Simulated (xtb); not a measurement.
# Energy and gradient calculation of CH4InOS

CH4InOS, multiplicity 2, SMILES C[O][In][SH], computed with GFN-FF (xtb 6.7.1).

A bond length was changed on purpose from its optimised value.

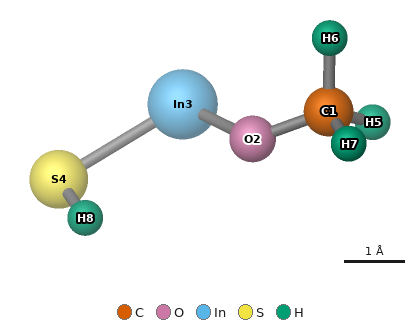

Figure 1. The structure (ball-and-stick view, seen at a tilt; atoms are numbered from 1 in the order of the input). Sticks mark near contacts.

### Input file (geom.xyz)
```
8

C      0.724810     1.306490    -0.190777
O      0.325310    -0.027410    -0.074877
In    -1.517790    -0.799810    -0.292877
S     -1.426590    -3.204410     0.058423
H      0.543110     1.720590    -1.191377
H      0.162100     2.061600     0.650700
H      1.804510     1.359490    -0.006477
H     -0.101690    -3.106110     0.278823
```

### File xcontrol
```
$chrg 0
$spin 1
$end
```

Launched with:
```bash
xtb --input xcontrol --grad --gfnff --parallel 1 -- geom.xyz | tee geom.out
```

### Output
```
* xtb version 6.7.1
   ID    Z sym.   atoms
    1    6 C      1
    2    8 O      2
    3   49 In     3
    4   16 S      4
    5    1 H      5-8

           -------------------------------------------------
          |                Calculation Setup                |
           -------------------------------------------------

          program call               : xtb --input xcontrol --grad --gfnff --parallel 1 -- geom.xyz
          coordinate file            : geom.xyz
          omp threads                :                     1

          ==================== Thresholds ====================
          CN  :   150.00000
          rep :   500.00000
          disp:  2500.00000
          HB1 :   250.00000
          HB2 :   450.00000

          Pauling EN used:
          Z : 1  EN :  2.20
          Z : 6  EN :  2.55
          Z : 8  EN :  3.44
          Z :16  EN :  2.58
          Z :49  EN :  1.78
          electric field strengths (au): 0.000

           -------------------------------------------------
          |           Force Field Initialization            |
           -------------------------------------------------

          distances ...
          ----------------------------------------
          generating topology and atomic info file ...
          pair mat ...
          computing topology distances matrix with Floyd-Warshall algo ...
          making topology EEQ charges ...
          #fragments for EEQ constrain: 1
          ----------------------------------------
          generating topology and atomic info file ...
          pair mat ...
          computing topology distances matrix with Floyd-Warshall algo ...
          making topology EEQ charges ...
          #fragments for EEQ constrain: 1
          rings ...
          # BATM   18
          # H in HB   1

  atom   neighbors  erfCN metchar sp-hybrid imet pi  qest     coordinates
    1  C       4    3.46   0.00         3    0    0   0.038    1.369692    2.468908   -0.360516
    2  O       2    1.91   0.00         3    0    0  -0.337    0.614747   -0.051797   -0.141497
    3  In      2    1.97   0.14         1    1    0   0.180   -2.868207   -1.511422   -0.553457
    4  S       2    1.91   0.00         3    0    0  -0.117   -2.695864   -6.055457    0.110403
    5  H       1    0.97   0.01         0    0    0   0.052    1.026329    3.251444   -2.251376
    6  H       1    0.87   0.05         0    0    0   0.052    0.306325    3.895859    1.229645
    7  H       1    0.97   0.00         0    0    0   0.052    3.410030    2.569064   -0.012240
    8  H       1    0.98   0.00         0    0    0   0.078   -0.192166   -5.869697    0.526899

          #atoms :   8
          #bonds :   7
          #angl  :   9
          #tors  :   5
          #nmol  :   1
          #optfrag :   1
           -------------------------------------------------
          |                   G F N - F F                   |
          |          A general generic force-field          |
          |                  Version 1.0.3                  |
           -------------------------------------------------
          Number of HB bonds (bound hydrogen)     0
          Number of HB bonds (unbound hydrogen)   6
          Number of XB bonds                      0

 E+G (total)                   0 d,  0 h,  0 min,  0.000 sec
 distance/D3 list               ...        0 min,  0.000 sec (  1.005%)
 non bonded repulsion           ...        0 min,  0.000 sec ( 13.522%)
 dCN                            ...        0 min,  0.000 sec (  3.732%)
 EEQ energy and q               ...        0 min,  0.000 sec (  8.007%)
 D3                             ...        0 min,  0.000 sec ( 12.940%)
 EEQ gradient                   ...        0 min,  0.000 sec (  4.995%)
 bonds                          ...        0 min,  0.000 sec (  7.524%)
 bend and torsion               ...        0 min,  0.000 sec ( 13.320%)
 bonded ATM                     ...        0 min,  0.000 sec ( 13.872%)
 HB/XB (incl list setup)        ...        0 min,  0.000 sec ( 14.226%)

         :::::::::::::::::::::::::::::::::::::::::::::::::::::
         ::                     SUMMARY                     ::
         :::::::::::::::::::::::::::::::::::::::::::::::::::::
         :: total energy              -0.925006053004 Eh    ::
         :: gradient norm              0.120208062916 Eh/a0 ::
         ::.................................................::
         :: bond energy               -0.907426861946 Eh    ::
         :: angle energy               0.004034385234 Eh    ::
         :: torsion energy             0.000281933287 Eh    ::
         :: repulsion energy           0.033090141800 Eh    ::
         :: electrostat energy        -0.052075990763 Eh    ::
         :: dispersion energy         -0.003123119915 Eh    ::
         :: HB energy                 -0.000001207639 Eh    ::
         :: XB energy                  0.000000000000 Eh    ::
         :: bonded atm energy          0.000214666938 Eh    ::
         :: external energy            0.000000000000 Eh    ::
         :: add. restraining           0.000000000000 Eh    ::
         :: total charge              -0.000000000000 e     ::
         :::::::::::::::::::::::::::::::::::::::::::::::::::::

           -------------------------------------------------
          |                Property Printout                |
           -------------------------------------------------

molecular dipole:
                 x           y           z       tot (Debye)
 q only:       -0.082       0.655      -0.098       1.695

           -------------------------------------------------
          | TOTAL ENERGY               -0.925006053004 Eh   |
          | GRADIENT NORM               0.120208062916 Eh/α |
           -------------------------------------------------
########################################################################
[WARNING] Runtime exception occurred
-1- gfnff_setup: Could not read topology file.
########################################################################

------------------------------------------------------------------------
------------------------------------------------------------------------
 total:
 *  cpu-time:     0 d,  0 h,  0 min,  0.002 sec
 * ratio c/w:     0.999 speedup
 SCF:
 *  cpu-time:     0 d,  0 h,  0 min,  0.000 sec
 * ratio c/w:     0.996 speedup
```

### Standard error
```
normal termination of xtb
```

### Key numbers

- outcome: converged
- total energy: −0.925006 hartree
- dispersion energy: −0.003123 hartree
- largest force: 4.381 eV/Å
- dipole moment: 1.70 D
- hardware: 1 thread of Intel Xeon (Granite Rapids), 128 GiB of memory available, shared host
- peak memory: 0.07 GiB
